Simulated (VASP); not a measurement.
# GdAl2 with SCAN + U: from relaxation to properties

Aim: relax GdAl2, then compute properties on the relaxed cell. The steps: magnetic order: ferromagnetic, magnetic order: antiferromagnetic within the cell, magnetic order: antiferromagnetic, q = (0, 0, 1/2), magnetic order: antiferromagnetic, q = (1/2, 1/2, 0), the orders side by side, full relaxation (SCAN + U), density, ELF and potential (SCAN + U), band structure (SCAN + U), total and projected DOS (SCAN + U) and zone-centre phonons (SCAN + U). The start is a computed cell from the Materials Project.

Program: VASP 6.6.1. Level of theory: SCAN, DFT+U (Gd f 5 eV), spin-polarised from a ferromagnetic start; plane waves and PAW (Gd, Al), in the first sound run; inputs show where later runs differ. Results are calculated unless marked as measured.

## Step 1: The starting structure

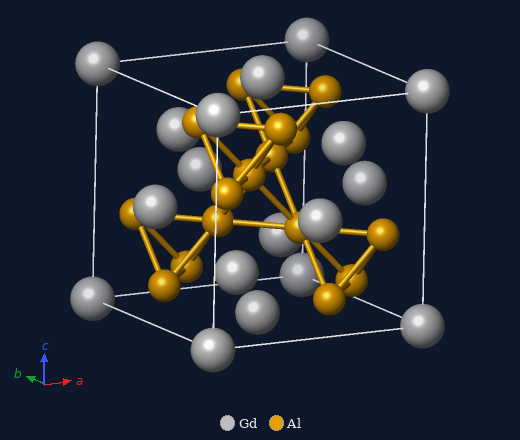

The starting structure, seen slightly off an axis (gadolinium light grey, aluminium orange). This picture shows the conventional cell, with its axes. Some periodic images of atoms are drawn too.

## Step 2: Magnetic order: ferromagnetic

The properties of a magnet depend on its order, so a few collinear patterns are compared first on the cell as listed, beginning with all moments parallel. SCAN adds the kinetic-energy density; it is numerically more delicate than r2SCAN. A Hubbard U penalises fractional filling of the localised shell, which semilocal functionals favour.

Input file INCAR:

```
SYSTEM = GdAl2
PREC = Accurate
ENCUT = 450
EDIFF = 1E-06
NELM = 150
ISMEAR = 1
SIGMA = 0.2
LREAL = .FALSE.
ALGO = Normal
METAGGA = SCAN
LASPH = .TRUE.
NBANDS = 42
ISPIN = 2
MAGMOM = 7 7 0 0 0 0
LDAU = .TRUE.
LDAUTYPE = 2
LDAUL = 3 -1
LDAUU = 5 0
LDAUJ = 0 0
LDAUPRINT = 1
LMAXMIX = 6
AMIX = 0.2
BMIX = 1E-04
AMIX_MAG = 0.8
BMIX_MAG = 1E-04
LORBIT = 11
LWAVE = .FALSE.
LCHARG = .FALSE.
KPAR = 8
ISIF = 2
```

Input file POSCAR:

```
GdAl2
1.0
    0.0000000000      3.9421939115      3.9421939115
    3.9421939115      0.0000000000      3.9421939115
    3.9421939115      3.9421939115      0.0000000000
Gd Al
2 4
Direct
    0.5000000000      0.5000000000      0.5000000000
    0.7500000000      0.7500000000      0.7500000000
    0.1250000000      0.1250000000      0.1250000000
    0.6250000000      0.1250000000      0.1250000000
    0.1250000000      0.6250000000      0.1250000000
    0.1250000000      0.1250000000      0.6250000000
```

Input file KPOINTS:

```
Automatic mesh
0
Gamma
5 5 5
0 0 0
```

The projector-augmented-wave data sets are Gd and Al (PBE family, release 64).

On the command line:

```
$ mpirun -np 8 vasp_std
```

The log of the run:

```text
[banner, memory and clock lines left out]
running    8 mpi-ranks, on    1 nodes
 distrk:  each k-point on    1 cores,    8 groups
 distr:  one band on    1 cores,    1 groups

 POSCAR found type information on POSCAR GdAl
 POSCAR found :  2 types and       6 ions
|                                                                             |
|           W    W    AA    RRRRR   N    N  II  N    N   GGGG   !!!           |
|           W    W   A  A   R    R  NN   N  II  NN   N  G    G  !!!           |
|           W    W  A    A  R    R  N N  N  II  N N  N  G       !!!           |
|           W WW W  AAAAAA  RRRRR   N  N N  II  N  N N  G  GGG   !            |
|           WW  WW  A    A  R   R   N   NN  II  N   NN  G    G                |
|           W    W  A    A  R    R  N    N  II  N    N   GGGG   !!!           |
|                                                                             |
|     For optimal performance we recommend to set                             |
|       NCORE = 2 up to number-of-cores-per-socket                            |
|     NCORE specifies how many cores store one orbital (NPAR=cpu/NCORE).      |
|     This setting can greatly improve the performance of VASP for DFT.       |
|     The default, NCORE=1 might be grossly inefficient on modern             |
|     multi-core architectures or massively parallel machines. Do your        |
|     Unfortunately you need to use the default for GW and RPA                |
|     calculations (for HF NCORE is supported but not extensively tested      |
|     yet).                                                                   |
|                                                                             |

|                                                                             |
|               ----> ADVICE to this user running VASP <----                  |
|                                                                             |
|     You enforced a specific xc type in the INCAR file but a different       |
|     [... a line on the potential file left out ...]
|     I HOPE YOU KNOW WHAT YOU ARE DOING!                                     |
|                                                                             |

 LDA part: xc-table for (None), standard interpolation
 POSCAR, INCAR and KPOINTS ok, starting setup
 FFT: planning ... GRIDC
 FFT: planning ... GRID_SOFT
 FFT: planning ... GRID
 WAVECAR not read
 entering main loop
       N       E                     dE             d eps       ncg     rms          rms(c)
DAV:   1     0.232224108906E+03    0.23222E+03   -0.15167E+04  2536   0.447E+03
DAV:   2    -0.717149874329E+02   -0.30394E+03   -0.26320E+03  2654   0.502E+02
DAV:   3    -0.137360131269E+03   -0.65645E+02   -0.62680E+02  2736   0.168E+02
DAV:   4    -0.148943624132E+03   -0.11583E+02   -0.11435E+02  3330   0.592E+01
DAV:   5    -0.150820360308E+03   -0.18767E+01   -0.18710E+01  3296   0.216E+01    0.799E+01
DAV:   6    -0.144919869360E+03    0.59005E+01   -0.27451E+01  2448   0.170E+02    0.520E+01
DAV:   7    -0.146733188634E+03   -0.18133E+01   -0.58001E+00  2912   0.206E+01    0.583E+01
DAV:   8    -0.146917884770E+03   -0.18470E+00   -0.14853E+00  3304   0.639E+00    0.571E+01
DAV:   9    -0.146773049688E+03    0.14484E+00   -0.15605E-01  3104   0.316E+00    0.403E+01
DAV:  10    -0.146801242777E+03   -0.28193E-01   -0.26669E-01  2856   0.584E+00    0.141E+01
DAV:  11    -0.146809244916E+03   -0.80021E-02   -0.93014E-02  2816   0.288E+00    0.122E+01
DAV:  12    -0.146798234662E+03    0.11010E-01   -0.60186E-02  3040   0.198E+00    0.376E+00
DAV:  13    -0.146803188804E+03   -0.49541E-02   -0.12047E-02  2864   0.554E-01    0.316E+00
DAV:  14    -0.146804492442E+03   -0.13036E-02   -0.23402E-02  2480   0.825E-01    0.115E+00
DAV:  15    -0.146805867286E+03   -0.13748E-02   -0.52997E-03  2760   0.437E-01    0.884E-01
DAV:  16    -0.146805860539E+03    0.67478E-05   -0.11739E-03  2744   0.229E-01    0.278E-01
DAV:  17    -0.146805921257E+03   -0.60719E-04   -0.37676E-04  2616   0.110E-01    0.242E-01
DAV:  18    -0.146805976483E+03   -0.55226E-04   -0.32947E-04  2480   0.102E-01    0.180E-01
DAV:  19    -0.146806018234E+03   -0.41751E-04   -0.12544E-04  2600   0.569E-02    0.952E-02
DAV:  20    -0.146806038062E+03   -0.19828E-04   -0.32896E-04  2164   0.815E-02    0.509E-02
DAV:  21    -0.146806057888E+03   -0.19826E-04   -0.32119E-05  2400   0.351E-02    0.256E-02
DAV:  22    -0.146806069520E+03   -0.11632E-04   -0.84607E-06  2224   0.186E-02    0.190E-02
DAV:  23    -0.146806075892E+03   -0.63714E-05   -0.86610E-06  2124   0.197E-02    0.138E-02
DAV:  24    -0.146806073086E+03    0.28058E-05   -0.61234E-06  1904   0.149E-02    0.590E-03
DAV:  25    -0.146806068188E+03    0.48981E-05   -0.40806E-06  1942   0.122E-02    0.331E-03
DAV:  26    -0.146806068299E+03   -0.11124E-06   -0.11541E-06  1348   0.916E-03
   1 F= -.14680607E+03 E0= -.14680720E+03  d E =0.340381E-02  mag=    15.5650
```

Run time: 99 s. Hardware: 8 MPI ranks of Intel Xeon 6975P-C (Granite Rapids), shared host; peak memory 2.8 GiB; 10 min of CPU time.

The logs omit lines about the potential files and the build; timing stands in the text.

(Continued in part 2 of 11.)

[Lines on the potential files, build, host, timing and source positions are cut from VASP's logs without a mark.]

[Logs are printed without paths, hosts, clocks, repeated set-up lines and the standing remarks that a program may print on its own settings, such as how far it seeks lower states.]

[Hosts, paths, dates, database ids (printed as entryN), source tags and the programs' standing remarks are cut or masked in the printed files.]

[A measured line is paired with the nearest computed mode of its activity, which favours agreement.]

[In band tables of VASP the shares of atoms and orbitals are scaled to a sum of 1 inside the atoms' spheres.]
